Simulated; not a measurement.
# HF/3-21G run of C5H12S (butyl methyl sulfide)

What is the energy change on altering one bond length of C5H12S (butyl methyl sulfide) at HF/3-21G? 

The calculation is run with an electronic-structure code.

36 further runs of the same task are left out: 36 set aside as unsound or not needed. Runs told in other sessions of the task aren't counted.

**1. The structure to begin with**

C5H12S has 18 atoms, charge 0, and is taken as a singlet. SMILES: `CCCCSC`. Geometry: relaxed at PBE0-D4/def2-TZVP. This is one conformer, not always the lowest.

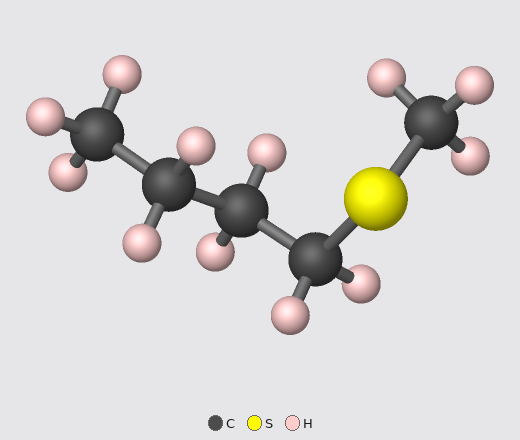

Viewed from a chosen angle; carbon dark grey, sulfur yellow, hydrogen pink.

**2. The energy at HF/3-21G**

Contents of in.yaml:

```yaml
crystal:
  periodic: [false, false, false]
  atoms:
    - {symbol: C, position_ang: [1.055610, -0.480550, 2.329440]}
    - {symbol: C, position_ang: [1.168940, -0.245100, 0.833860]}
    - {symbol: C, position_ang: [-0.016890, -0.796250, 0.061620]}
    - {symbol: C, position_ang: [0.050040, -0.549800, -1.436940]}
    - {symbol: S, position_ang: [-0.003860, 1.182010, -1.948900]}
    - {symbol: C, position_ang: [-1.707260, 1.585930, -1.546440]}
    - {symbol: H, position_ang: [0.163220, 0.003200, 2.737010]}
    - {symbol: H, position_ang: [0.985000, -1.547380, 2.560830]}
    - {symbol: H, position_ang: [1.920660, -0.081950, 2.864070]}
    - {symbol: H, position_ang: [1.260600, 0.825700, 0.628330]}
    - {symbol: H, position_ang: [2.088100, -0.707590, 0.454690]}
    - {symbol: H, position_ang: [-0.086610, -1.879390, 0.223800]}
    - {symbol: H, position_ang: [-0.945540, -0.375800, 0.464140]}
    - {symbol: H, position_ang: [0.995160, -0.925740, -1.840160]}
    - {symbol: H, position_ang: [-0.752230, -1.082490, -1.955840]}
    - {symbol: H, position_ang: [-1.879100, 2.606020, -1.891400]}
    - {symbol: H, position_ang: [-1.895560, 1.548880, -0.472570]}
    - {symbol: H, position_ang: [-2.400270, 0.920270, -2.065500]}
basis:
  gaussian:
    orbitals: 3-21G.json
output: {orbitals: {seedname: orbitals}}
accuracy: high
hamiltonian:
  xc: hf
```

The basis set 3-21G is read from a file made from the Basis Set Exchange's data (not shown).

Started as:

```sh
$ dft run in.yaml --threads 1 --pin off --max-ram 3480MiB --events-out events.jsonl --progress --plain --runs-dir runs
```

The program printed:

```text
Warning: RAYON_NUM_THREADS=1 ignored (pool sized by the plan → 1); use --threads N
Functional definition: HF
  name "HF"
  exchange = exact_x
  correlation = 0
2075 factors; integrals over basis functions are off by at most 1.9e-8 eV
mean field evaluation 1: about -16074.0233 eV, gradient 2.5e1 eV
mean field evaluation 2: about -16074.6851 eV, gradient 2.6e1 eV
mean field evaluation 4: about -16076.5018 eV, gradient 2.4e0 eV
mean field evaluation 8: about -16076.5155 eV, gradient 1.8e-4 eV
mean field -16076.51549911 eV, -590.8010475386 hartree, gradient 2.2e-8 eV, S^2 0.000000; 0 other end points of the search recorded, 0 dependent functions left out
reference -16076.51549911 eV, -590.8010475386 hartree; 29, 29 occupied and 53, 53 virtual orbitals, 2075 factors
Total energy: -16076.51549911 eV, -590.8010475386 hartree
```

Wall time 2.4 s (1 thread of Arm Neoverse V1, shared host); peak memory 0.25 GiB.

**3. The distorted shape at the same level**

Contents of job.yaml:

```yaml
crystal:
  periodic: [false, false, false]
  atoms:
    - {symbol: C, position_ang: [1.139271, 0.819170, 2.134831]}
    - {symbol: C, position_ang: [1.252601, 1.054620, 0.639251]}
    - {symbol: C, position_ang: [0.066771, 0.503470, -0.132989]}
    - {symbol: C, position_ang: [0.133701, 0.749920, -1.631549]}
    - {symbol: S, position_ang: [0.079801, 2.481730, -2.143509]}
    - {symbol: C, position_ang: [-1.623599, 2.885650, -1.741049]}
    - {symbol: H, position_ang: [0.246881, 1.302920, 2.542401]}
    - {symbol: H, position_ang: [1.068661, -0.247660, 2.366221]}
    - {symbol: H, position_ang: [2.004321, 1.217770, 2.669461]}
    - {symbol: H, position_ang: [1.344261, 2.125420, 0.433721]}
    - {symbol: H, position_ang: [2.171761, 0.592130, 0.260081]}
    - {symbol: H, position_ang: [-0.086610, -1.879390, 0.223800]}
    - {symbol: H, position_ang: [-0.861879, 0.923920, 0.269531]}
    - {symbol: H, position_ang: [1.078821, 0.373980, -2.034769]}
    - {symbol: H, position_ang: [-0.668569, 0.217230, -2.150449]}
    - {symbol: H, position_ang: [-1.795439, 3.905740, -2.086009]}
    - {symbol: H, position_ang: [-1.811899, 2.848600, -0.667179]}
    - {symbol: H, position_ang: [-2.316609, 2.219990, -2.260109]}
basis:
  gaussian:
    orbitals: 3-21G.json
hamiltonian:
  xc: hf
output: {orbitals: {seedname: orbitals}}
accuracy: high
```

The basis set 3-21G is read from a file made from the Basis Set Exchange's data (not shown).

Started as:

```sh
$ dft run job.yaml --threads 1 --pin off --max-ram 3480MiB --events-out events.jsonl --progress --plain --runs-dir runs
```

The program printed:

```text
Warning: RAYON_NUM_THREADS=1 ignored (pool sized by the plan → 1); use --threads N
[... 4 set-up lines as earlier in the session ...]
2079 factors; integrals over basis functions are off by at most 1.7e-8 eV
mean field evaluation 1: about -16068.3536 eV, gradient 2.4e1 eV
mean field evaluation 2: about -16069.0200 eV, gradient 2.5e1 eV
mean field evaluation 4: about -16070.9143 eV, gradient 2.9e0 eV
mean field evaluation 8: about -16070.9426 eV, gradient 4.8e-4 eV
mean field -16070.94263693 eV, -590.5962486311 hartree, gradient 1.7e-8 eV, S^2 0.000000; 0 other end points of the search recorded, 0 dependent functions left out
reference -16070.94263693 eV, -590.5962486311 hartree; 29, 29 occupied and 53, 53 virtual orbitals, 2079 factors
Total energy: -16070.94263693 eV, -590.5962486311 hartree
```

Wall time 2.4 s (1 thread of Arm Neoverse V1, shared host); peak memory 0.25 GiB.

**4. Results**

Level: HF/3-21G.

| quantity | value |
| --- | --- |
| first shape: total energy | -590.80105 Eh |
| first shape: HOMO energy | -9.11 eV |
| first shape: LUMO energy | 6.05 eV |
| first shape: HOMO–LUMO gap | 15.16 eV |
| distorted shape: total energy | -590.59625 Eh |
| distorted shape: HOMO energy | -8.15 eV |
| distorted shape: LUMO energy | 1.04 eV |
| distorted shape: HOMO–LUMO gap | 9.19 eV |
| energy change with the C3–H12 bond stretched from 1.097 to 2.414 Å | 5.573 eV |

What this shows: One bond (distorted shape) is far stretched, which a spin-restricted single reference describes badly; a broken-symmetry solution may lie lower. With the C3–H12 bond stretched from 1.097 to 2.414 Å the energy rises by 5.57 eV (538 kJ/mol). The first shape isn't relaxed at this level, so the change isn't measured from a minimum. A restricted reference can't describe the breaking bond well at this length.
